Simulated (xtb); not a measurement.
## Geometry relaxation of C$_{6}$H$_{12}$AlO$_{6}$ (charge −3) (part 4 of 4)

The same run, continued: C$_{6}$H$_{12}$AlO$_{6}$, charge −3; GFN2-xTB (xtb 6.7.1 later snapshot). 

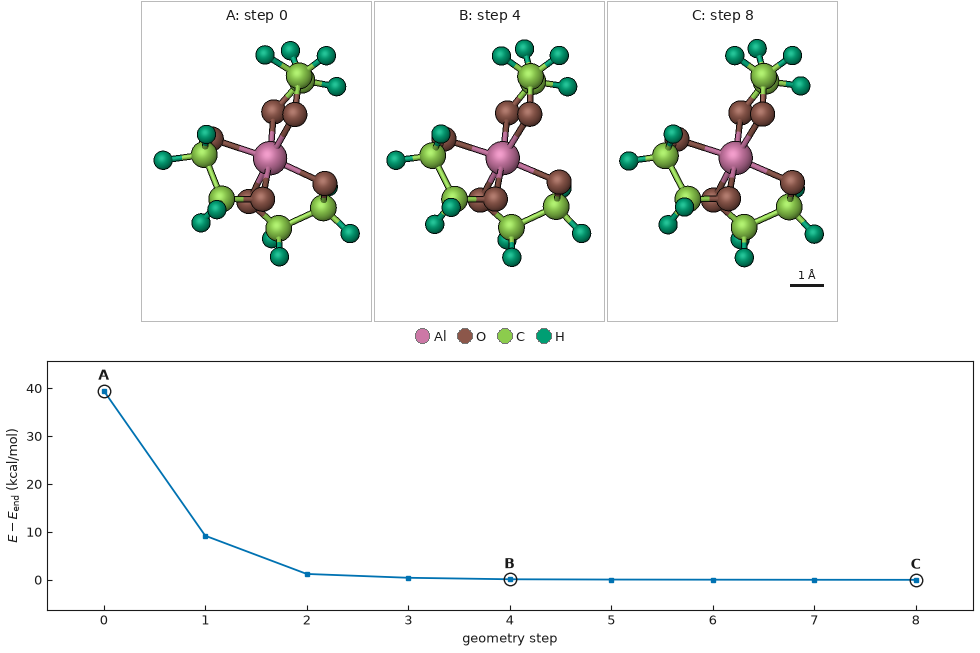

*Frames of the relaxation (ball-and-stick view, seen at a tilt) above the curves, on which the letters mark them (steps are counted from 0).*

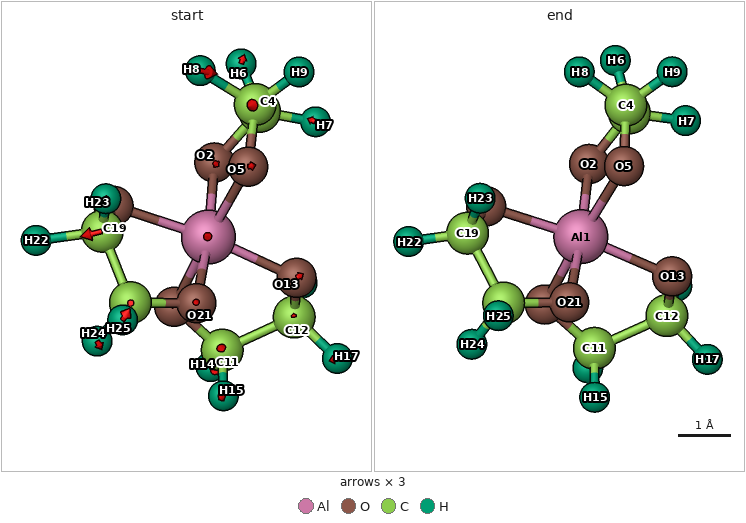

*Before (left) and after (right) the relaxation, at one scale (ball-and-stick view, seen at a tilt). The red arrows give the displacements, magnified 3 times.*

C19 moves most after the best rigid fit: 0.16 Å. By element the largest moves are C 0.16 Å, H 0.15 Å, O 0.07 Å, Al 0.06 Å. Among the contacts that change: C4–H8 1.314 → 1.131 Å, C11–H14 0.997 → 1.154 Å, C19–H22 1.294 → 1.153 Å, C3–C4 1.422 → 1.542 Å. Among the angles that change: O5–C4–H8 100.5° → 112.9°, O18–C19–H23 120.8° → 112.7°, O2–C3–H6 104.3° → 112.3°. The energy falls by 39.5 kcal/mol in 8 geometry steps. (Atoms are counted from 1 in the order of the input.)

## Key numbers

```json
{"quantity": "outcome", "value": "converged"}
{"quantity": "electrons treated", "value": "78"}
{"quantity": "total energy", "value": "−44.822020 hartree"}
{"quantity": "dispersion energy", "value": "−0.028145 hartree"}
{"quantity": "basis functions", "value": "70"}
{"quantity": "HOMO", "value": "2.79 eV"}
{"quantity": "LUMO", "value": "11.37 eV"}
{"quantity": "hardware", "value": "1 thread of Arm Neoverse V1, 24 GiB of memory available, shared host"}
{"quantity": "peak memory", "value": "0.073 GiB"}
```

## Notes

Settings noted for this run: method = gfn2-xtb; task = optimise; opt_level = lax; x = {}; partner = base.

Timing: the xtb run behind this (25 atoms in its input) took 0.22 s of wall time on one thread of Arm Neoverse V1. Command: `xtb struc.xyz -o lax -c -3 --gfn 2 > out.txt 2> xtb.err`. The machine was shared with other jobs, which can slow a run.
